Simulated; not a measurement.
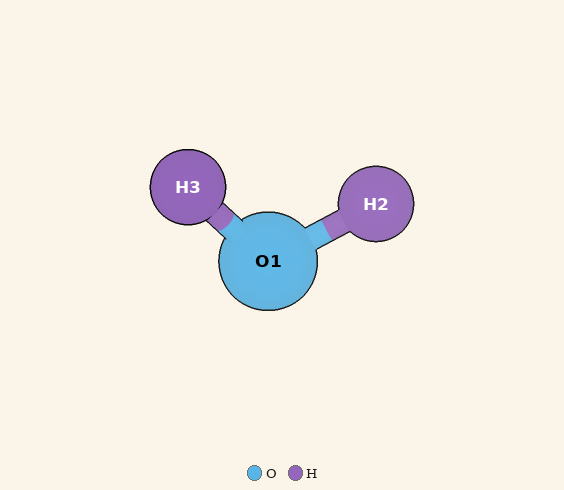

The geometry was computed by an optimisation with PBE0-D4/def2-TZVP.

List the bonds and their lengths.

```tsv
bond	length (Å)
O1–H2	0.960
O1–H3	0.960
```

The PBE0-D4/def2-TZVP relaxation behind this (3 atoms in its input) took 0.71 s (wall time) on 4 threads of Arm Neoverse V2. The host was shared, and the program was a development build.
